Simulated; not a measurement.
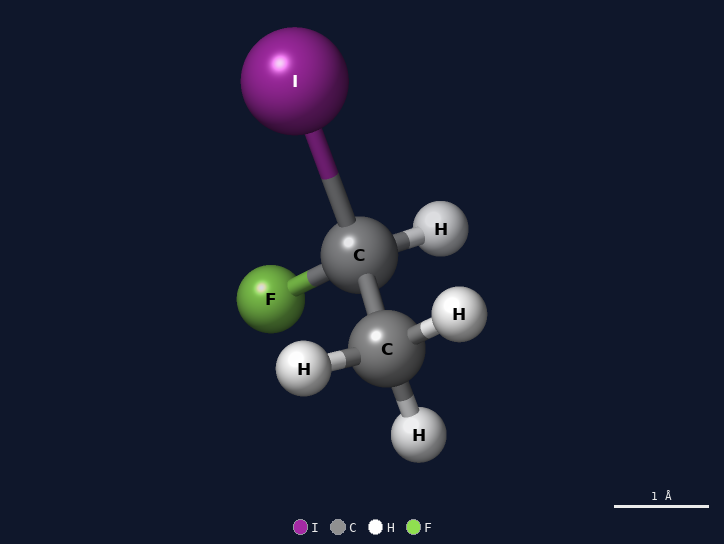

Description:

It has 8 atoms: 2 carbon, 4 hydrogen, 1 fluorine and 1 iodine (C2H4FI). This geometry has C1 symmetry. Coordination: 2 C tetrahedral.

More results for the same structure follow; atom numbers are the same in all pictures, views and colours differ. The computed structure is the end point of a PBE0-D4/def2-TZVP optimisation.

## Dipole moment

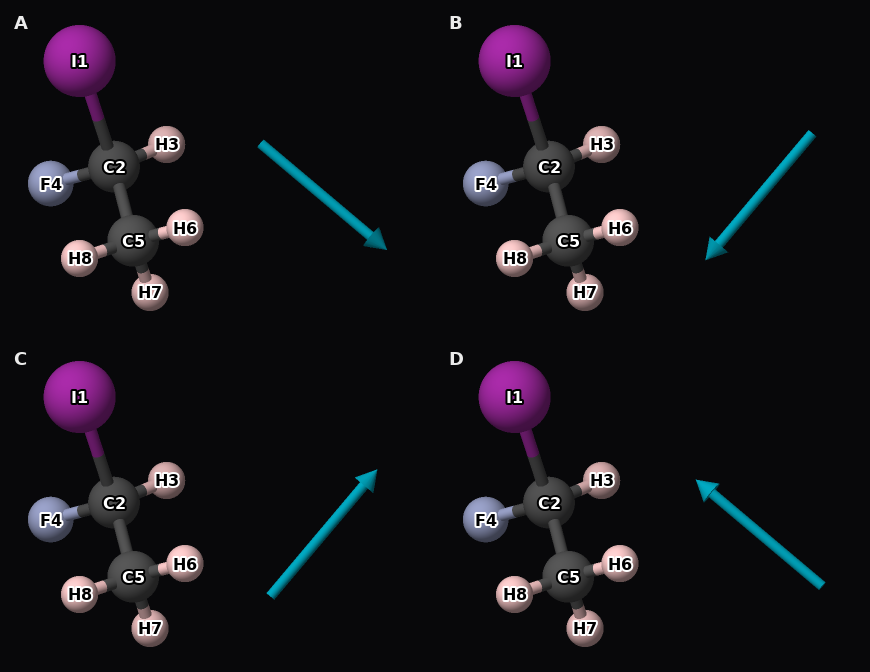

The same molecule four times, each with an arrow. Level of theory: RKS PBE0-D4/def2-TZVP, core potentials on I.

Which arrow points along the dipole moment, from the negative to the positive end?

Answer. A. The dipole moment is 2.12 D; it points from the side of I1 to the side of H6, H7 (the outermost atoms at the two ends).

## Vibrations

Harmonic vibrations computed with RKS PBE0-D4/def2-TZVP, core potentials on I at a stationary point of the same level.

List the wavenumbers.

Answer. 18 modes: 250, 259, 273, 452, 560, 915, 1004, 1126, 1142, 1245, 1365, 1408, 1468, 1477, 3055, 3124, 3139, 3166 cm⁻¹.

## Thermal motion

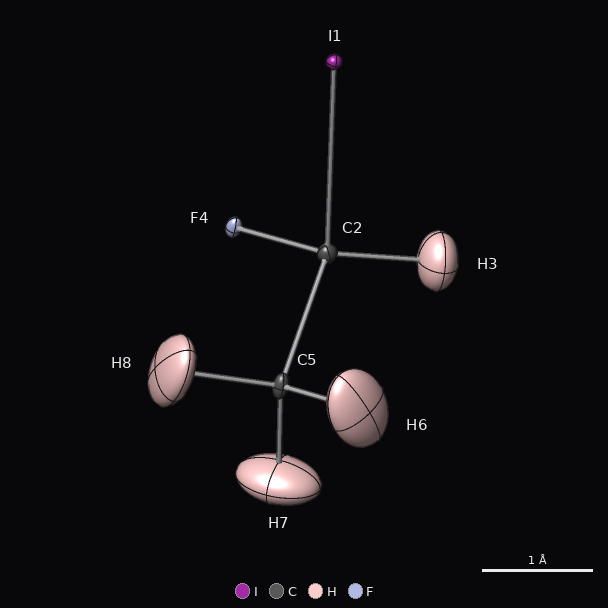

Displacement ellipsoids at the 50 % level, enlarged 1.5 times, from the internal vibrations of the free molecule (harmonic, no overall translation or rotation; no half-axis is drawn under 0.075 Å). Vibrations computed with RKS PBE0-D4/def2-TZVP, core potentials on I. Temperature: 100 K.

Which atom has the largest mean-square displacement?

Answer. H8, with U_eq = 0.0193 Å².

Does H8 move more along its bond or across it?

Answer. Across it: the root-mean-square amplitude is 0.073 Å along the bond and up to 0.185 Å across, since bending and torsion are softer than stretching.

Give the displacement parameters, one line for each set of equivalent atoms.

```tsv
atom	U_eq (Å²)	rms amplitudes (Å)
I1	0.00005	0.002, 0.005, 0.012
C2	0.0017	0.039, 0.040, 0.045
H3	0.0116	0.081, 0.114, 0.123
F4	0.0013	0.015, 0.031, 0.051
C5	0.0016	0.020, 0.036, 0.057
H6	0.0187	0.078, 0.133, 0.180
H7	0.0186	0.089, 0.130, 0.176
H8	0.0193	0.073, 0.135, 0.185
```

## Charges

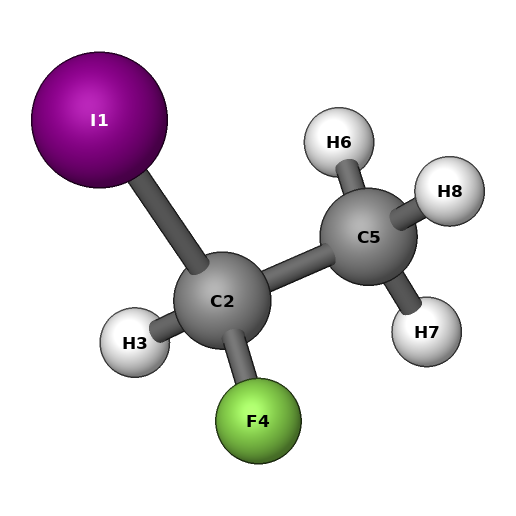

The questions are on Mulliken charges. Level of theory: RKS PBE0-D4/def2-TZVP, core potentials on I.

Which atom carries the highest charge (most positive or least negative)?

Answer. H8 (0.15 e).

And the lowest?

Answer. C5 (−0.35 e).

Give the Mulliken charges atom by atom.

```
atom  value (e)
  I1      −0.10
  C2       0.08
  H3       0.13
  F4      −0.18
  C5      −0.35
  H6       0.14
  H7       0.14
  H8       0.15
```

Mulliken values depend strongly on the basis set and can even reverse the polarity of a bond.

Wall-clock times with 8 atoms in the input: PBE0-D4/def2-TZVP, 32 s; PBE0-D4/def2-TZVP vibrational analysis, 70 s. They ran on 4 threads (processor not recorded). This isn't a like-for-like benchmark. The program was a development build.
